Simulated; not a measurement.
## C3H6S2 (charge +1): single-point calculation

C3H6S2 (1,3-dithiolane), charge +1, multiplicity 2, computed with HF/STO-3G, UHF.

The geometry was optimised with HF/STO-3G.

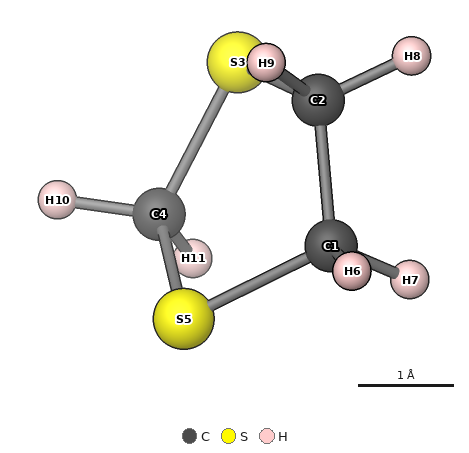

The input geometry (ball-and-stick view, seen at a tilt; atoms are numbered from 1 in the order of the input).

**Input file**
```yaml
basis:
  gaussian:
    orbitals: STO-3G
crystal:
  periodic: [false, false, false]
  atoms:
    - {symbol: C, position_ang: [-0.890581, 0.695398, 0.335229]}
    - {symbol: C, position_ang: [-0.049343, -0.270483, 1.198903]}
    - {symbol: S, position_ang: [0.873472, -1.401786, 0.134267]}
    - {symbol: C, position_ang: [0.846070, -0.367128, -1.354050]}
    - {symbol: S, position_ang: [0.110443, 1.253224, -1.053545]}
    - {symbol: H, position_ang: [-1.199273, 1.557186, 0.921896]}
    - {symbol: H, position_ang: [-1.792645, 0.189875, -0.007350]}
    - {symbol: H, position_ang: [-0.694552, -0.846154, 1.858976]}
    - {symbol: H, position_ang: [0.629267, 0.304301, 1.827739]}
    - {symbol: H, position_ang: [1.860965, -0.222124, -1.719814]}
    - {symbol: H, position_ang: [0.306209, -0.892298, -2.142252]}
total_charge: 1
magnetization:
  spin_polarized: true
  initial_magnetization: 1
hamiltonian:
  xc: hf
```

Machine: 1 thread of Arm Neoverse V2, 24 GiB of memory available, shared host.

Launched with:
```bash
dft run run.yaml --threads 1 --pin off --max-ram 3480MiB --events-out events.jsonl --progress --plain --runs-dir runs
```

**Output**
```
Functional definition: HF
  name "HF"
  exchange = exact_x
  correlation = 0
498 factors; integrals over basis functions are off by at most 3.5e-5 eV
mean field evaluation 1: about -24539.7338 eV, gradient 1.1e1 eV
mean field evaluation 2: about -24539.9639 eV, gradient 1.1e1 eV
mean field evaluation 4: about -24541.1185 eV, gradient 1.9e0 eV
mean field evaluation 8: about -24540.9964 eV, gradient 3.7e-1 eV
mean field evaluation 16: about -24541.8607 eV, gradient 2.7e-5 eV
mean field evaluation 32: about -24540.7950 eV, gradient 2.5e-1 eV
mean field -24541.86067131 eV, -901.8967446001 hartree, gradient 2.7e-5 eV, S^2 0.759523; 1 other end points of the search recorded, 0 dependent functions left out
reference -24541.86067131 eV, -901.8967446001 hartree; 28, 27 occupied and 11, 12 virtual orbitals, 498 factors
Total energy: -24541.86067131 eV, -901.8967446001 hartree
```

**Results in brief**

```csv
quantity,value
outcome,converged
total energy,−901.896745 hartree
basis functions,39
⟨S²⟩,0.760
SCF solution under orbital rotations,stable
wall time,0.68 s
peak memory,0.088 GiB
```
